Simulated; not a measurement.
## Single-point calculation of HgS$_{3}$

System: HgS$_{3}$ (I4/mmm, 4 atoms in the cell).
Method: DFT, PBE, plane waves, PAW, no spin polarisation.

The structure was built on a prototype by a generator; it need not be a known phase. Figures and captions count atoms from 1; the log counts them from 0 in places.

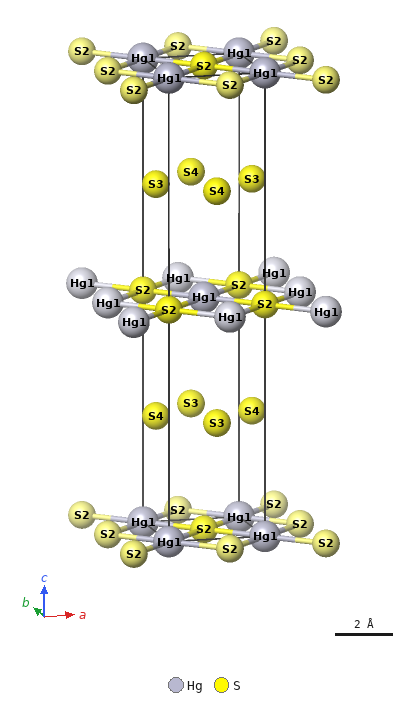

The input geometry (ball-and-stick view of the cell 2 times as large as that of the calculation, set on its symmetry axes, seen slightly off an axis; neighbours outside the cell are drawn fainter; atoms are numbered from 1 in the order of the input).

## Input
```yaml
crystal:
  lattice:
    - [-1.7698327108, 1.7698327108, 8.4246427893]
    - [1.7698327108, -1.7698327108, 8.4246427893]
    - [1.7698327108, 1.7698327108, -8.4246427893]
  atoms:
    - { symbol: Hg, position: [0.0, 0.0, 0.0] }
    - { symbol: S, position: [0.5, 0.5, 0.0] }
    - { symbol: S, position: [0.25, 0.75, 0.5] }
    - { symbol: S, position: [0.75, 0.25, 0.5] }
basis:
  ecutwfc: 420
kpoints:
  mp_grid: { grid: [18, 18, 18] }
hamiltonian:
  xc: pbe
scf:
  occupations: { method: gaussian, width: 0.1 }
  mixing: { preconditioner: resta }
output:
  forces: true
  eigenvalues: true
  stress: true
```

Launch command:
```bash
dft run input.yaml --threads 1 --pin off --max-ram 2560MiB --backend cpu --events-out ev --progress --plain --runs-dir out
```

## The program's output
```
basis.fft_grid_basis auto: the FFT boxes are laid along the combinations [[1, 0, 1], [0, 1, 1], [0, 0, 1]] of the cell's own vectors, 3.540, 3.540 and 8.789 Å long. The dense box has 24×24×60 points. Along the cell's own vectors, as sized, it would have 60×60×60, 6.25 times as many. Of the 16 symmetry operations that the crystal satisfies within crystal.symmetry.tolerance (time reversal apart; of a slab, those that keep its plane) the dense box along the cell's own vectors carries 16, and the one as laid loses 12 of those. basis.fft_grid_basis: typed keeps the cell's own vectors: state it where this run's energies or levels are differenced outside the engine with another run's, or held beside a run that keeps those vectors.
Engine: dft, x86_64-unknown-linux-gnu
Pseudopotentials: kind: paw
Pseudopotential: Hg, paw, valence charge 20, recommended cutoff 420 eV (normal), Hg.paw
Pseudopotential: S, paw, valence charge 6, recommended cutoff 420 eV (normal), S.paw
Functional definition: PBE
  parameter kappa = 0.804
  parameter beta = 0.06672455060314922
  exchange = pbe_x(kappa = kappa, mu = beta*pi^2/3)
  correlation = pbe_c(beta = beta)
Crystal: 4 atoms, lattice volume = 105.554 Å³
Basis set: ecut = 420 eV, 2077 PW (Γ), FFT grids on a1+a3, a2+a3, a3, exchange–correlation on 48×48×120 points (8 copies of the dense FFT grid, shifted against one another)
Bands: 23, of which v1, the nominal top of the filled ones, is band 19 counted from 1 (18 counted from 0)
Symmetry: 16 space group operations
Space group: I4/mmm (ITA 139), of the structure as read, at distance tolerance 4.7e-5 Å
k-points: 480 of 5832
Non-local potential: Hg, projectors of the file, l = 0: 3, l = 1: 2, l = 2: 2, l = 3: 1
Non-local potential: S, projectors of the file, l = 0: 2, l = 1: 2, l = 2: 2
PAW form: soft (Blöchl's): semilocal exchange-correlation on the pseudo side does not see the compensation charge
PAW one-centre angular grid: Hg, 590 points (default); XC on 64 Gauss nodes
PAW one-centre angular grid: S, 110 points (default); XC on 64 Gauss nodes
Initial density: superposition of atomic densities (neutral atoms: chi_scale 0, normalization atom), corrected by the library's trained network
Initial wavefunctions: pseudopotential atomic-orbital guess
Functional: x = pbe(κ = 0.804, μ = 0.2195149727645171), c = pbe(β = 0.06672455060314922)
SCF iter   1: F=—  HF=-16518.195896 eV  |F-HF|=—  |Δ(HF+E_count)|=         —  Δρ=8.26e-3  dr2=4.73e-1  ethr=1.77e-3  ⟨swp⟩=5.3  Hψ=50212  notcnv=0
preconditioner: resta → none: no Penn estimate of ε∞ (the spectrum reads as a metal's), so the residual is mixed unfiltered; type scf.mixing.eps_inf to filter at a value of your own  [metal: Δε(μ)=0.004 eV  Ē_g=8.926 eV  σ=0.100 eV  W_gap=0.02  ℏωp=19.8 eV]
SCF iter   2: F=—  HF=-16518.651330 eV  |F-HF|=—  |Δ(HF+E_count)|=   4.55e-1  Δρ=2.36e-2  dr2=4.31e0  ethr=1.25e-3  ⟨swp⟩=3.0  Hψ=20952  notcnv=0  defer=56  recentre
SCF iter   3: F=—  HF=-16518.141697 eV  |F-HF|=—  |Δ(HF+E_count)|=   5.10e-1  Δρ=1.69e-3  dr2=5.79e-3  ethr=1.25e-3  ⟨swp⟩=2.5  Hψ=18736  notcnv=0  defer=69
SCF iter   4: F=—  HF=-16518.141068 eV  |F-HF|=—  |Δ(HF+E_count)|=   6.29e-4  Δρ=1.02e-3  dr2=4.81e-3  ethr=1.52e-5  ⟨swp⟩=2.0  Hψ=21916  notcnv=0  defer=38
SCF iter   5: F=—  HF=-16518.140484 eV  |F-HF|=—  |Δ(HF+E_count)|=   5.84e-4  Δρ=3.86e-4  dr2=4.16e-4  ethr=1.26e-5  ⟨swp⟩=1.0  Hψ=10973  notcnv=0  defer=38
SCF iter   6: F=—  HF=-16518.140506 eV  |F-HF|=—  |Δ(HF+E_count)|=   2.15e-5  Δρ=1.02e-4  dr2=5.38e-5  ethr=1.09e-6  ⟨swp⟩=2.5  Hψ=17310  notcnv=0  defer=38
SCF iter   7: F=—  HF=-16518.140942 eV  |F-HF|=—  |Δ(HF+E_count)|=   4.36e-4  Δρ=5.21e-5  dr2=6.62e-6  ethr=1.41e-7  ⟨swp⟩=1.0  Hψ=11025  notcnv=0  defer=38
SCF iter   8: F=—  HF=-16518.140942 eV  |F-HF|=—  |Δ(HF+E_count)|=   1.25e-7  Δρ=2.90e-5  dr2=3.76e-6  ethr=1.74e-8  ⟨swp⟩=1.0  Hψ=10975  notcnv=0  defer=38
SCF iter   9: F=-16518.140941 eV  HF=-16518.140942 eV  |F-HF|=9.28e-9  |Δ(HF+E_count)|=   5.74e-7  Δρ=2.62e-6  dr2=1.18e-8  ethr=2.63e-10  ⟨swp⟩=4.7  Hψ=46963  notcnv=0
SCF 1 converged in 9 iterations: F = -16518.140941 eV  dr2 = 1.18e-8
  greatest PAW one-centre occupation: 1.000 electrons in one spin orbital (limit 2), on the Hg atom at site 0 (counted from 0), in its partial waves of l = 0
```

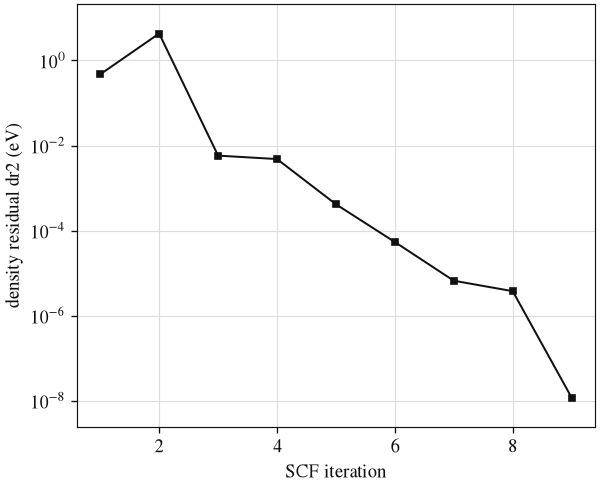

Convergence of the self-consistent field: density residual dr2 against the SCF iteration. The residual comes down, with one marked jump up, by a factor of about 9, at step 2.

```
SCF converged after 9 iterations
Free energy (F): -16518.140941 eV
Harris-Foulkes:  -16518.140942 eV  (|F-HF|=9.28e-9)
Internal energy: -16518.132497 eV  (E = F + TS)
E sigma→0 (E₀):  -16518.136719 eV
Entropy (-TS):   -0.008445 eV (-2.111 meV/atom)
Fermi energy:    5.237099 eV
--- Per-component energies (eV) ---
  E_band       = -592.113368
  E_kinetic    = 916.688344
  E_local      = -5029.675027  (includes V_loc(G=0)·N_el)
  E_nonlocal   = 159.589354
  E_hartree    = 2168.347488
  E_xc         = -508.303256
  E_vxc        = -520.036614  (∫ρ·V_xc dr)
  E_paw        = -11744.605340  (= ΣΔE_a)
  E_vpaw       = -455.368395  (= ΣTr[D̂ρ^β])
  E_aug_tail   = 0.000961  (compensation charges beyond the density's cutoff)
  E_ewald      = -2480.175021
  E_smearing   = -0.008445  (= −TS)
  E_closure    = -0.000000  (closes the sum)
  Σ components = -16518.140941   (vs F -16518.140941, Δ=0.00e0)
--- Forces (eV/Å), atoms counted from 1 ---
  atom   1  Hg     0.00000000     0.00000000     0.00000000
  atom   2  S     -0.00000000     0.00000000     0.00000000
  atom   3  S      0.00000000    -0.00000000     0.00000000
  atom   4  S      0.00000000     0.00000000     0.00000000
  max |Σ_I F_I| component: 2.17e-19 eV/Å
--- Stress (GPa, compression-positive) ---
        0.021733       0.000000       0.000000
        0.000000       0.021733       0.000000
        0.000000       0.000000       0.000526
  P = ⅓ Tr σ = 0.0147 GPa (0.147 kbar)
--- Band table (eV; the first three rows and the last of 480) ---
  k-point 0: bands = ["-109.5101", "-58.0077", "-58.0077", "-57.8921", "-9.9710", "-8.6233", "-3.3179", "-2.2173", "-1.7595", "-1.1963", "-1.1963", "-1.0022", "1.0288", "1.0288", "1.1587", "2.7778", "3.0431", "3.0431", "5.1605", "6.3838", "8.8976", "8.8976", "9.7496"]
  k-point 1: bands = ["-109.5101", "-58.0079", "-58.0079", "-57.8921", "-9.9105", "-8.5647", "-3.5433", "-2.2051", "-1.8516", "-1.2256", "-1.2046", "-1.0200", "0.9183", "1.2247", "1.3647", "2.6886", "2.8611", "3.0122", "5.7933", "6.2806", "8.2957", "8.9373", "9.9819"]
  k-point 2: bands = ["-109.5101", "-58.0083", "-58.0083", "-57.8921", "-9.7303", "-8.3985", "-4.0690", "-2.1656", "-2.1199", "-1.2983", "-1.2287", "-1.0454", "0.6238", "1.4147", "2.1900", "2.2203", "2.9099", "3.0921", "6.0048", "6.9518", "7.0683", "9.0541", "10.4978"]
  k-point 479: bands = ["-109.5101", "-58.0077", "-58.0077", "-57.8921", "-9.9701", "-8.6251", "-3.3180", "-2.2171", "-1.7595", "-1.1962", "-1.1962", "-1.0211", "1.0282", "1.0282", "1.3747", "2.4723", "3.0439", "3.0439", "5.2381", "6.3832", "8.8976", "8.8976", "9.7722"]
```

## Summary

```csv
quantity,value
outcome,converged
space group (tolerance 0.01 Å),I4/mmm (139)
electrons treated,38
free energy,−16518.1409 eV
Fermi energy,5.237 eV
gap on the k-point mesh,none (metallic)
pressure,0.01 GPa
largest force (length of the vector),under 0.001 eV/Å
hardware,"1 thread of Intel Xeon (Sapphire Rapids), 192 GiB of memory available, shared host"
wall time,46 s
peak memory,1 GiB
```

Settings chosen away from the usual ones: scf.mixing.preconditioner set to resta. Spin–orbit coupling is left out, which matters for Hg.
